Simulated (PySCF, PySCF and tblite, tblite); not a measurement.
# C6H10F2: a path driven as ring inversion, and NMR exchange, part 2 of 4

PySCF and tblite. Atoms count from 0. The steps go on from the part before.

## 11. Nudged elastic band, leg 4

What the job is given:

```
{"job": {"xc": "GFN2-xTB", "basis": "xTB", "kind": "neb"}, "charge": 0, "multiplicity": 1}
F     -2.482177     0.008364     0.700112
C     -1.487790    -0.186033    -0.245868
C     -0.750459     1.137056    -0.471170
C      0.447277     1.264822     0.463732
C      1.487836     0.187692     0.149095
F      2.211812    -0.075379     1.301534
C      0.842188    -1.111777    -0.340233
C     -0.551650    -1.289554     0.251767
H     -2.018174    -0.487856    -1.157976
H     -1.451130     1.954096    -0.294429
H     -0.417584     1.195657    -1.508479
H      0.893931     2.255871     0.379273
H      0.118040     1.135086     1.496159
H      2.229436     0.542878    -0.577692
H      0.782536    -1.099923    -1.429577
H      1.482048    -1.944484    -0.045474
H     -0.954313    -2.269193    -0.006681
H     -0.495192    -1.229511     1.340035
```

The log of the run:

```text
image   E - E0 / eV
  0       0.0000
  1       0.0745
  2       0.1877
  3       0.2025
  4       0.0705
  5      -0.0899
  6      -0.1503
```

Hardware: 1 thread of Arm Neoverse V1, shared host.

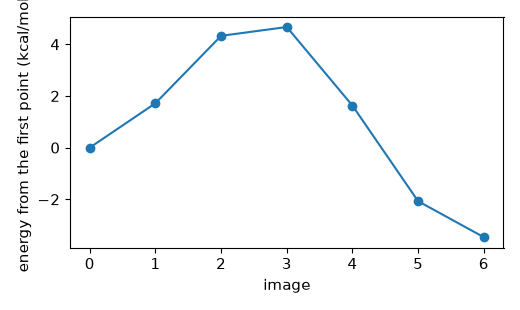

Energy along the band.

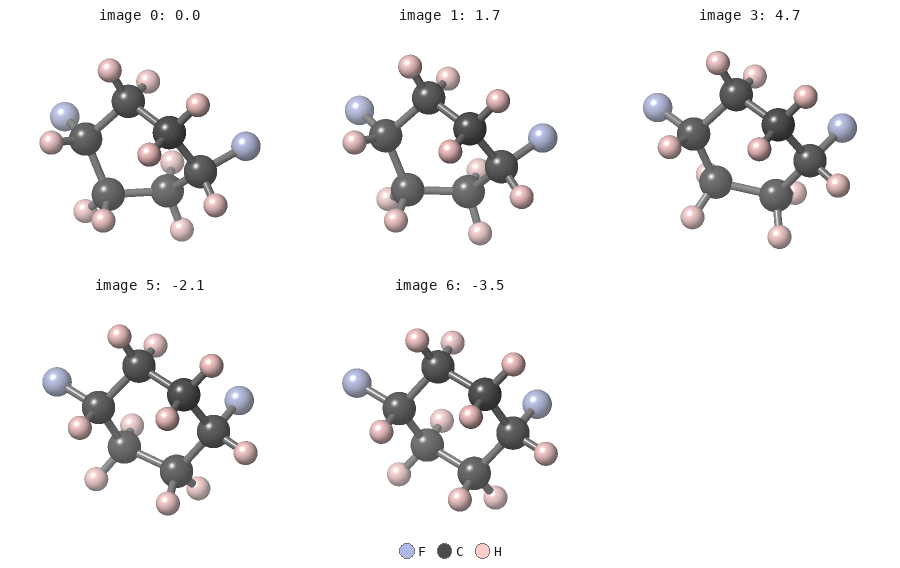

Images along the band, with energies in kcal/mol.

## 12. Saddle search, leg 4

What the job is given:

```
{"job": {"xc": "GFN2-xTB", "basis": "xTB", "kind": "saddle"}, "charge": 0, "multiplicity": 1}
F     -2.109693     0.046524     1.106067
C     -1.501874    -0.108468    -0.133701
C     -0.763530     1.182597    -0.451331
C      0.456243     1.292584     0.451764
C      1.474930     0.250798     0.022056
F      2.540303     0.277321     0.910098
C      0.917872    -1.179212    -0.012511
C     -0.615276    -1.359873    -0.084230
H     -2.335090    -0.258876    -0.831997
H     -1.439821     2.021780    -0.283976
H     -0.466363     1.178228    -1.501178
H      0.903110     2.285855     0.392651
H      0.166755     1.108106     1.487515
H      1.910711     0.525618    -0.948052
H      1.369260    -1.697142    -0.859560
H      1.282585    -1.672209     0.889393
H     -0.850003    -1.979017    -0.950239
H     -0.940121    -1.914615     0.797230
```

The log of the run:

```text
step      E/eV     max force
  0    -746.32720   0.0528
  1    -746.31952   0.0862
  2    -746.31529   0.1810
  3    -746.31815   0.0351
  4    -746.31730   0.0547
  5    -746.31778   0.0448
  6    -746.31802   0.0090
  7    -746.31804   0.0046
  8    -746.31805   0.0014
lowest wavenumbers (cm-1): -182.1 27.3 215.5 320.3 335.6 417.0
```

Hardware: 1 thread of Arm Neoverse V1, shared host.

Point group C1; 1 imaginary mode, 182i cm⁻¹, carried by C7, C6, H17, H16. Steps downhill from it reached both ends.

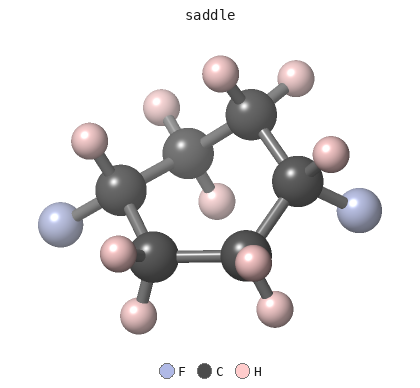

The saddle point.

## 13. Shieldings, start: PBE0/pcSseg-1

What the job is given:

```
{"job": {"kind": "nmr", "xc": "PBE0", "basis": "pcSseg-1", "pop": false}, "charge": 0, "multiplicity": 1}
F     -2.630210    -0.750908    -0.121680
C     -1.331300    -0.383519    -0.425837
C     -1.052977     1.003844     0.138637
C      0.377652     1.422414    -0.189891
C      1.382005     0.397976     0.331353
F      1.356953     0.404580     1.715428
C      1.071978    -1.011485    -0.165873
C     -0.365889    -1.404668     0.162516
H     -1.274982    -0.378255    -1.523613
H     -1.187986     0.974005     1.221515
H     -1.762704     1.722229    -0.274119
H      0.507838     1.509780    -1.269960
H      0.589520     2.392601     0.261874
H      2.405751     0.687285     0.058347
H      1.234136    -1.036688    -1.244904
H      1.761367    -1.715432     0.302598
H     -0.587803    -2.396689    -0.233409
H     -0.502109    -1.430753     1.245361
```

The log of the run:

```text
coarse grid: 14888 points
cycle   1  E = -433.6992606639  dE =  9.420e-01  |g| = 6.634e-01  |ddm| = 3.609e+00
cycle   2  E = -433.6528813625  dE =  4.638e-02  |g| = 8.987e-01  |ddm| = 1.188e+00
cycle   3  E = -433.7772291277  dE = -1.243e-01  |g| = 7.636e-02  |ddm| = 7.060e-01
cycle   4  E = -433.7781086544  dE = -8.795e-04  |g| = 3.872e-02  |ddm| = 7.963e-02
cycle   5  E = -433.7784404229  dE = -3.318e-04  |g| = 4.639e-03  |ddm| = 3.575e-02
cycle   6  E = -433.7784446492  dE = -4.226e-06  |g| = 1.191e-03  |ddm| = 5.010e-03
final grid: 144176 points
cycle   7  E = -433.8412742187  dE = -5.986e-05  |g| = 9.895e-03  |ddm| = 3.192e-02
cycle   8  E = -433.8412551372  dE =  1.908e-05  |g| = 1.425e-02  |ddm| = 1.923e-02
cycle   9  E = -433.8412965454  dE = -4.141e-05  |g| = 1.163e-03  |ddm| = 1.097e-02
cycle  10  E = -433.8412967639  dE = -2.184e-07  |g| = 3.396e-04  |ddm| = 1.219e-03
cycle  11  E = -433.8412967824  dE = -1.852e-08  |g| = 5.173e-05  |ddm| = 2.772e-04
cycle  12  E = -433.8412967829  dE = -5.383e-10  |g| = 1.163e-05  |ddm| = 5.995e-05
converged SCF energy = -433.8412967829

GIAO shielding tensors (ppm)
atom      isotropic    diamagn.    paramagn.     s11        s22        s33       span
  0 F      370.492     470.968    -100.476    350.116    368.971    392.389     42.273
  1 C       92.304     243.286    -150.982     57.194     72.426    147.292     90.098
  2 C      155.820     247.480     -91.660    143.509    149.486    174.465     30.956
  3 C      153.932     249.157     -95.225    144.092    148.564    169.139     25.047
  4 C       98.311     242.496    -144.185     62.375     79.262    153.295     90.921
  5 F      389.014     475.838     -86.824    325.144    419.354    422.544     97.400
  6 C      153.926     249.159     -95.233    144.083    148.561    169.134     25.051
  7 C      155.820     247.477     -91.657    143.513    149.495    174.453     30.939
  8 H       27.203      30.094      -2.890     23.965     28.343     29.302      5.337
  9 H       29.674      30.226      -0.552     26.693     28.555     33.775      7.081
 10 H       29.726      29.338       0.388     25.016     27.970     36.192     11.175
 11 H       30.465      30.837      -0.372     26.977     28.187     36.231      9.254
 12 H       29.516      29.304       0.212     24.889     27.410     36.250     11.361
 13 H       26.874      29.278      -2.405     23.619     25.907     31.096      7.477
 14 H       30.463      30.836      -0.372     26.976     28.185     36.229      9.254
 15 H       29.515      29.304       0.211     24.888     27.409     36.248     11.361
 16 H       29.726      29.339       0.387     25.017     27.970     36.192     11.175
 17 H       29.674      30.225      -0.551     26.694     28.553     33.775      7.081
```

It took 24 s on 1 thread of Arm Neoverse V1, shared host; peak memory 0.85 GiB.

This run: HOMO -8.59 eV, LUMO 1.11 eV; dipole 2.64 D.

## 14. Shieldings, saddle of leg 3: PBE0/pcSseg-1

What the job is given:

```
{"job": {"kind": "nmr", "xc": "PBE0", "basis": "pcSseg-1", "pop": false}, "charge": 0, "multiplicity": 1}
F     -1.510553    -0.298750     1.524779
C     -1.403225    -0.265413     0.149917
C     -0.957290     1.120334    -0.308504
C      0.542880     1.400126    -0.105097
C      1.315691     0.242806     0.521440
F      1.066315     0.183953     1.876852
C      1.014194    -1.105377    -0.127242
C     -0.485706    -1.385607    -0.332388
H     -2.425315    -0.454312    -0.210797
H     -1.550787     1.854070     0.238147
H     -1.209314     1.208196    -1.366089
H      1.011294     1.619737    -1.065360
H      0.675778     2.270838     0.538045
H      2.394439     0.446362     0.448359
H      1.528398    -1.123873    -1.089125
H      1.455433    -1.879250     0.502108
H     -0.691346    -1.538630    -1.392677
H     -0.770886    -2.295210     0.197634
```

The log of the run:

```text
coarse grid: 14888 points
cycle   1  E = -433.6801366857  dE =  9.366e-01  |g| = 6.797e-01  |ddm| = 3.663e+00
cycle   2  E = -433.6270220613  dE =  5.311e-02  |g| = 9.350e-01  |ddm| = 1.218e+00
cycle   3  E = -433.7633806110  dE = -1.364e-01  |g| = 7.179e-02  |ddm| = 7.259e-01
cycle   4  E = -433.7641233664  dE = -7.428e-04  |g| = 3.712e-02  |ddm| = 7.180e-02
cycle   5  E = -433.7644280687  dE = -3.047e-04  |g| = 5.583e-03  |ddm| = 3.454e-02
cycle   6  E = -433.7644346063  dE = -6.538e-06  |g| = 4.642e-04  |ddm| = 5.794e-03
final grid: 144176 points
cycle   7  E = -433.8261334470  dE = -5.378e-05  |g| = 9.702e-03  |ddm| = 3.490e-02
cycle   8  E = -433.8261157794  dE =  1.767e-05  |g| = 1.376e-02  |ddm| = 1.818e-02
cycle   9  E = -433.8261550272  dE = -3.925e-05  |g| = 9.891e-04  |ddm| = 1.014e-02
cycle  10  E = -433.8261551833  dE = -1.562e-07  |g| = 3.139e-04  |ddm| = 1.015e-03
cycle  11  E = -433.8261551990  dE = -1.561e-08  |g| = 3.990e-05  |ddm| = 2.562e-04
cycle  12  E = -433.8261551993  dE = -3.121e-10  |g| = 4.994e-06  |ddm| = 4.860e-05
converged SCF energy = -433.8261551993

GIAO shielding tensors (ppm)
atom      isotropic    diamagn.    paramagn.     s11        s22        s33       span
  0 F      371.354     474.810    -103.456    309.854    400.559    403.649     93.795
  1 C       99.226     239.464    -140.238     61.085     80.614    155.980     94.895
  2 C      159.903     247.243     -87.340    150.738    157.318    171.652     20.913
  3 C      159.902     247.256     -87.354    150.772    157.326    171.609     20.837
  4 C       99.218     239.466    -140.248     61.070     80.604    155.980     94.910
  5 F      371.531     474.815    -103.284    310.300    400.559    403.736     93.437
  6 C      159.882     247.252     -87.370    150.727    157.314    171.605     20.878
  7 C      159.892     247.247     -87.355    150.752    157.303    171.620     20.868
  8 H       26.739      28.827      -2.088     23.319     25.793     31.104      7.785
  9 H       29.385      28.920       0.465     24.804     27.599     35.753     10.949
 10 H       30.299      30.087       0.211     25.761     28.453     36.681     10.920
 11 H       30.303      30.094       0.209     25.772     28.451     36.686     10.914
 12 H       29.386      28.922       0.463     24.804     27.597     35.757     10.953
 13 H       26.738      28.828      -2.090     23.319     25.793     31.102      7.784
 14 H       30.299      30.089       0.210     25.766     28.450     36.680     10.914
 15 H       29.383      28.919       0.464     24.802     27.595     35.752     10.950
 16 H       30.298      30.088       0.210     25.763     28.450     36.680     10.917
 17 H       29.383      28.919       0.464     24.802     27.595     35.752     10.950
```

Wall time 23 s (1 thread of Arm Neoverse V1, shared host); peak memory 0.86 GiB.

In short: HOMO -8.45 eV, LUMO 0.88 eV; dipole 3.45 D.

## 15. Single-point energy, saddle of leg 1: PBE0/pcSseg-1

What the job is given:

```
{"job": {"kind": "sp", "xc": "PBE0", "basis": "pcSseg-1", "pop": false}, "charge": 0, "multiplicity": 1}
F     -2.642719    -0.708776     0.063419
C     -1.403561    -0.295631    -0.399936
C     -0.994125     0.985534     0.305436
C      0.346461     1.412785    -0.273897
C      1.438982     0.443717     0.160369
F      1.842005     0.818378     1.437830
C      1.034535    -1.039919     0.216674
C     -0.403060    -1.435729    -0.184202
H     -1.553072    -0.095297    -1.469840
H     -0.903464     0.809210     1.378295
H     -1.753733     1.751250     0.144269
H      0.292499     1.435863    -1.363759
H      0.619114     2.408681     0.078169
H      2.334479     0.579808    -0.458994
H      1.728912    -1.611196    -0.399595
H      1.205563    -1.349963     1.249027
H     -0.370212    -2.044307    -1.088706
H     -0.818602    -2.064406     0.605441
```

The log of the run:

```text
coarse grid: 14888 points
cycle   1  E = -433.6808500720  dE =  9.211e-01  |g| = 6.715e-01  |ddm| = 3.617e+00
cycle   2  E = -433.6316904964  dE =  4.916e-02  |g| = 9.167e-01  |ddm| = 1.140e+00
cycle   3  E = -433.7600190558  dE = -1.283e-01  |g| = 7.692e-02  |ddm| = 6.699e-01
cycle   4  E = -433.7609418234  dE = -9.228e-04  |g| = 3.884e-02  |ddm| = 7.973e-02
cycle   5  E = -433.7612801866  dE = -3.384e-04  |g| = 4.571e-03  |ddm| = 3.547e-02
cycle   6  E = -433.7612843672  dE = -4.181e-06  |g| = 1.180e-03  |ddm| = 5.242e-03
final grid: 144176 points
cycle   7  E = -433.8246925806  dE = -5.897e-05  |g| = 9.507e-03  |ddm| = 3.228e-02
cycle   8  E = -433.8246758426  dE =  1.674e-05  |g| = 1.345e-02  |ddm| = 1.798e-02
cycle   9  E = -433.8247135634  dE = -3.772e-05  |g| = 1.223e-03  |ddm| = 1.027e-02
cycle  10  E = -433.8247137954  dE = -2.320e-07  |g| = 3.256e-04  |ddm| = 1.193e-03
cycle  11  E = -433.8247138123  dE = -1.682e-08  |g| = 5.053e-05  |ddm| = 2.702e-04
cycle  12  E = -433.8247138128  dE = -5.140e-10  |g| = 1.394e-05  |ddm| = 5.785e-05
converged SCF energy = -433.8247138128
```

It took 11 s on 1 thread of Arm Neoverse V1, shared host; peak memory 0.64 GiB.

This run: HOMO -8.69 eV, LUMO 0.98 eV; dipole 2.27 D.

Single-point energy, minimum 1: PBE0/pcSseg-1:

What the job is given:

```
{"job": {"kind": "sp", "xc": "PBE0", "basis": "pcSseg-1", "pop": false}, "charge": 0, "multiplicity": 1}
F     -2.592976    -0.737024    -0.413190
C     -1.279638    -0.323495    -0.554154
C     -1.047263     0.916000     0.301154
C      0.355110     1.471216     0.039971
C      1.369535     0.345616    -0.194059
F      2.601610     0.739979     0.297896
C      0.938377    -0.940405     0.500345
C     -0.348123    -1.468477    -0.139199
H     -1.167068    -0.076533    -1.617651
H     -1.171329     0.640516     1.349362
H     -1.800662     1.668334     0.065550
H      0.342863     2.137491    -0.823540
H      0.686336     2.052173     0.902032
H      1.530876     0.163065    -1.264367
H      1.732652    -1.683189     0.418791
H      0.791162    -0.728632     1.560307
H     -0.112549    -2.081939    -1.009708
H     -0.881603    -2.097565     0.574891
```

The log of the run:

```text
coarse grid: 14888 points
cycle   1  E = -433.6885912566  dE =  9.357e-01  |g| = 6.620e-01  |ddm| = 3.674e+00
cycle   2  E = -433.6447255812  dE =  4.387e-02  |g| = 8.922e-01  |ddm| = 1.170e+00
cycle   3  E = -433.7650256803  dE = -1.203e-01  |g| = 7.975e-02  |ddm| = 6.884e-01
cycle   4  E = -433.7660490608  dE = -1.023e-03  |g| = 3.924e-02  |ddm| = 8.322e-02
cycle   5  E = -433.7663967989  dE = -3.477e-04  |g| = 4.374e-03  |ddm| = 3.615e-02
cycle   6  E = -433.7664005428  dE = -3.744e-06  |g| = 1.474e-03  |ddm| = 5.552e-03
final grid: 144176 points
cycle   7  E = -433.8294230376  dE = -6.063e-05  |g| = 9.777e-03  |ddm| = 3.770e-02
cycle   8  E = -433.8294036398  dE =  1.940e-05  |g| = 1.418e-02  |ddm| = 1.878e-02
cycle   9  E = -433.8294447933  dE = -4.115e-05  |g| = 1.225e-03  |ddm| = 1.088e-02
cycle  10  E = -433.8294450348  dE = -2.415e-07  |g| = 3.090e-04  |ddm| = 1.197e-03
cycle  11  E = -433.8294450502  dE = -1.536e-08  |g| = 5.214e-05  |ddm| = 2.360e-04
cycle  12  E = -433.8294450507  dE = -5.501e-10  |g| = 1.448e-05  |ddm| = 5.757e-05
converged SCF energy = -433.8294450507
```

Run time: 11 s. Hardware: 1 thread of Arm Neoverse V1, shared host; peak memory 0.65 GiB.

Key values: HOMO -8.73 eV, LUMO 1.08 eV; dipole 0.49 D.

(Part 2 of 4 ends here.)
